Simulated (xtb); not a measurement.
Run report: C2H6O2Si, geometry relaxation (part 4 of 4)

Continued. System: C2H6O2Si, SMILES C=C[SiH](O)O. Method: GFN1-xTB (xtb 6.7.1 later snapshot). 

Geometry of the input (Å):
```
C  0.0787  0.7683  1.6095
C  -0.4648  -0.0955  0.8806
Si 0.1232  -0.6741  -0.7211
O  1.2841  0.3600  -1.0428
O  -1.1350  -0.3331  -1.8487
H  -0.1871  1.0479  2.6439
H  0.9347  1.1799  1.3948
H  -1.3361  -0.5482  1.3558
H  0.4338  -2.0483  -0.8535
H  1.8924  0.0845  -1.7841
H  -1.5888  0.3902  -1.9397
```

Trajectory as extended XYZ, continued:
```
11
Properties=species:S:1:pos:R:3 step=7 energy=-512.79881
C     0.1608    0.7827    1.7536
C    -0.4464   -0.0691    0.9353
Si    0.0467   -0.6194   -0.8153
O     1.4203    0.1410   -1.1818
O    -1.2167   -0.3602   -1.7845
H    -0.2347    1.0304    2.7356
H     1.0794    1.2801    1.4959
H    -1.3734   -0.5065    1.3199
H     0.2813   -2.0354   -0.9398
H     2.2249    0.3074   -1.6627
H    -1.9072    0.1806   -2.1613
11
Properties=species:S:1:pos:R:3 step=8 energy=-512.82320
C     0.1688    0.7742    1.7613
C    -0.4401   -0.0680    0.9288
Si    0.0473   -0.6187   -0.8179
O     1.4145    0.1021   -1.2219
O    -1.2132   -0.3203   -1.7769
H    -0.2261    1.0274    2.7406
H     1.0826    1.2893    1.5056
H    -1.3636   -0.5087    1.3172
H     0.2496   -2.0423   -0.9173
H     2.2529    0.3550   -1.6258
H    -1.9375    0.1417   -2.1988
11
Properties=species:S:1:pos:R:3 step=9 energy=-512.83646
C     0.1637    0.7694    1.7710
C    -0.4360   -0.0771    0.9296
Si    0.0580   -0.6122   -0.8122
O     1.4210    0.0726   -1.2724
O    -1.1902   -0.2709   -1.7762
H    -0.2324    1.0244    2.7498
H     1.0704    1.3115    1.5148
H    -1.3494   -0.5312    1.3266
H     0.2267   -2.0430   -0.8868
H     2.2296    0.3631   -1.6313
H    -1.9264    0.1251   -2.2180
11
Properties=species:S:1:pos:R:3 step=10 energy=-512.85121
C     0.1645    0.7774    1.7687
C    -0.4363   -0.0735    0.9329
Si    0.0489   -0.6093   -0.8160
O     1.4215    0.0566   -1.2845
O    -1.1916   -0.2611   -1.7799
H    -0.2181    1.0123    2.7558
H     1.0768    1.3114    1.5130
H    -1.3489   -0.5274    1.3331
H     0.2106   -2.0413   -0.8864
H     2.2533    0.3887   -1.6019
H    -1.9456    0.0979   -2.2400
11
Properties=species:S:1:pos:R:3 step=11 energy=-512.85559
C     0.1659    0.7821    1.7594
C    -0.4378   -0.0786    0.9380
Si    0.0403   -0.6138   -0.8189
O     1.4186    0.0607   -1.2686
O    -1.1947   -0.2641   -1.7871
H    -0.2145    1.0183    2.7479
H     1.0792    1.3081    1.4959
H    -1.3498   -0.5303    1.3423
H     0.2127   -2.0418   -0.9023
H     2.2562    0.3912   -1.5823
H    -1.9411    0.0999   -2.2297
11
Properties=species:S:1:pos:R:3 step=12 energy=-512.86195
C     0.1735    0.7854    1.7570
C    -0.4406   -0.0766    0.9458
Si    0.0295   -0.6068   -0.8203
O     1.4187    0.0645   -1.2602
O    -1.1919   -0.2644   -1.8033
H    -0.2029    1.0180    2.7495
H     1.0912    1.2961    1.4880
H    -1.3515   -0.5270    1.3543
H     0.2067   -2.0326   -0.9133
H     2.2565    0.3992   -1.5522
H    -1.9541    0.0761   -2.2505
11
Properties=species:S:1:pos:R:3 step=13 energy=-512.86770
C     0.1830    0.7811    1.7496
C    -0.4449   -0.0805    0.9472
Si    0.0234   -0.6064   -0.8209
O     1.4149    0.0607   -1.2535
O    -1.1857   -0.2468   -1.8141
H    -0.1848    1.0212    2.7438
H     1.0974    1.2901    1.4661
H    -1.3531   -0.5272    1.3651
H     0.1954   -2.0335   -0.9176
H     2.2558    0.4222   -1.5051
H    -1.9663    0.0508   -2.2657
11
Properties=species:S:1:pos:R:3 step=14 energy=-512.87394
C     0.1952    0.7738    1.7307
C    -0.4585   -0.0862    0.9447
Si    0.0164   -0.6098   -0.8205
O     1.4083    0.0691   -1.2240
O    -1.1778   -0.2307   -1.8283
H    -0.1499    1.0264    2.7294
H     1.1049    1.2754    1.4205
H    -1.3628   -0.5230    1.3790
H     0.1886   -2.0379   -0.9290
H     2.2465    0.4513   -1.4344
H    -1.9760    0.0233   -2.2734
11
Properties=species:S:1:pos:R:3 step=15 energy=-512.87571
C     0.2000    0.7693    1.7197
C    -0.4666   -0.0882    0.9418
Si    0.0122   -0.6119   -0.8219
O     1.4049    0.0741   -1.2114
O    -1.1780   -0.2247   -1.8310
H    -0.1324    1.0302    2.7207
H     1.1102    1.2631    1.3985
H    -1.3689   -0.5184    1.3852
H     0.1880   -2.0390   -0.9348
H     2.2457    0.4675   -1.3970
H    -1.9801    0.0096   -2.2748
11
Properties=species:S:1:pos:R:3 step=16 energy=-512.87671
C     0.2032    0.7641    1.7145
C    -0.4721   -0.0877    0.9390
Si    0.0108   -0.6125   -0.8226
O     1.4019    0.0824   -1.2037
O    -1.1804   -0.2273   -1.8298
H    -0.1219    1.0333    2.7156
H     1.1171    1.2477    1.3903
H    -1.3783   -0.5073    1.3845
H     0.1938   -2.0379   -0.9375
H     2.2416    0.4765   -1.3796
H    -1.9806    0.0003   -2.2758
11
Properties=species:S:1:pos:R:3 step=17 energy=-512.87779
C     0.2087    0.7573    1.7114
C    -0.4778   -0.0846    0.9361
Si    0.0081   -0.6113   -0.8241
O     1.3969    0.0897   -1.2037
O    -1.1848   -0.2291   -1.8277
H    -0.1094    1.0354    2.7125
H     1.1310    1.2248    1.3882
H    -1.3914   -0.4886    1.3813
H     0.2002   -2.0346   -0.9382
H     2.2387    0.4929   -1.3554
H    -1.9851   -0.0203   -2.2854
11
Properties=species:S:1:pos:R:3 step=18 energy=-512.87933
C     0.2155    0.7488    1.7162
C    -0.4815   -0.0768    0.9335
Si    0.0063   -0.6087   -0.8250
O     1.3889    0.1021   -1.2116
O    -1.1942   -0.2417   -1.8227
H    -0.1044    1.0370    2.7138
H     1.1527    1.1940    1.4036
H    -1.4089   -0.4598    1.3700
H     0.2135   -2.0297   -0.9340
H     2.2319    0.5070   -1.3483
H    -1.9847   -0.0405   -2.3006
11
Properties=species:S:1:pos:R:3 step=19 energy=-512.88109
C     0.2281    0.7357    1.7295
C    -0.4868   -0.0591    0.9297
Si    0.0039   -0.6035   -0.8252
O     1.3738    0.1248   -1.2291
O    -1.2114   -0.2697   -1.8155
H    -0.0998    1.0338    2.7215
H     1.1924    1.1427    1.4390
H    -1.4385   -0.4067    1.3464
H     0.2358   -2.0226   -0.9221
H     2.2183    0.5303   -1.3480
H    -1.9807   -0.0742   -2.3313
11
Properties=species:S:1:pos:R:3 step=20 energy=-512.88167
C     0.2306    0.7333    1.7353
C    -0.4866   -0.0530    0.9291
Si    0.0040   -0.6027   -0.8241
O     1.3698    0.1300   -1.2354
O    -1.2151   -0.2791   -1.8146
H    -0.1024    1.0292    2.7261
H     1.1987    1.1351    1.4510
H    -1.4414   -0.3946    1.3398
H     0.2387   -2.0223   -0.9161
H     2.2145    0.5335   -1.3574
H    -1.9757   -0.0779   -2.3390
11
Properties=species:S:1:pos:R:3 step=21 energy=-512.88202
C     0.2321    0.7318    1.7362
C    -0.4877   -0.0498    0.9285
Si    0.0040   -0.6008   -0.8236
O     1.3703    0.1309   -1.2351
O    -1.2138   -0.2761   -1.8157
H    -0.1001    1.0235    2.7285
H     1.1982    1.1343    1.4504
H    -1.4427   -0.3897    1.3385
H     0.2357   -2.0209   -0.9142
H     2.2153    0.5351   -1.3580
H    -1.9764   -0.0866   -2.3407
```

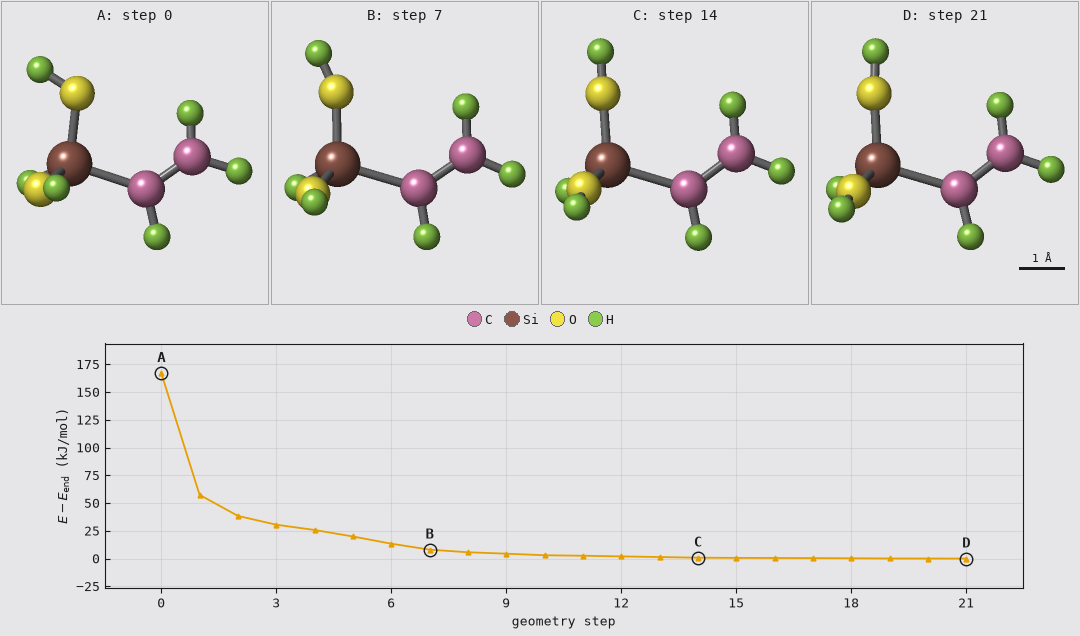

*Frames of the relaxation (ball-and-stick view, seen at a tilt) above the curves, on which the letters mark them (steps are counted from 0).*

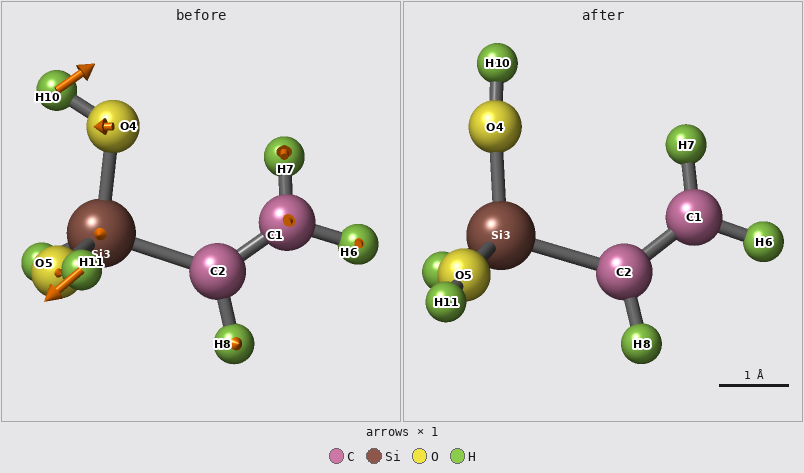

*Before (left) and after (right) the relaxation, at one scale (ball-and-stick view, seen at a tilt). The orange arrows give the displacements, at true length.*

Over 21 geometry steps the energy falls by 167.0 kJ/mol. H11 moves most after the best rigid fit: 0.73 Å. Largest moves by element: H 0.73 Å, O 0.31 Å, C 0.20 Å, Si 0.17 Å. Among the contacts that change: Si3–O5 1.724 → 1.604 Å, C1–H7 0.974 → 1.085 Å, C2–Si3 1.802 → 1.901 Å, O5–H11 0.859 → 0.945 Å. Among the angles that change: Si3–O4–H10 114.6° → 172.2°, Si3–O5–H11 128.4° → 175.5°, O4–Si3–H9 116.9° → 107.2°. (Atoms are counted from 1 in the order of the input.)

Summary:

```tsv
quantity	value
outcome	converged
electrons treated	30
total energy	−18.848067 hartree
dispersion energy	−0.003429 hartree
basis functions	38
HOMO	−11.00 eV
LUMO	−6.44 eV
dipole moment	1.79 D
peak memory	0.074 GiB
```

Settings noted for this run: method = gfn1-xtb; task = optimise; opt_level = lax; x = {}; partner = base.

Timing: the xtb run behind this (11 atoms in its input) took 0.14 s of wall time on one thread of Arm Neoverse V2. The command was `xtb coord --gfn 1 -o lax -c 0 > out.txt`. The host was shared with other jobs, which can slow a run.
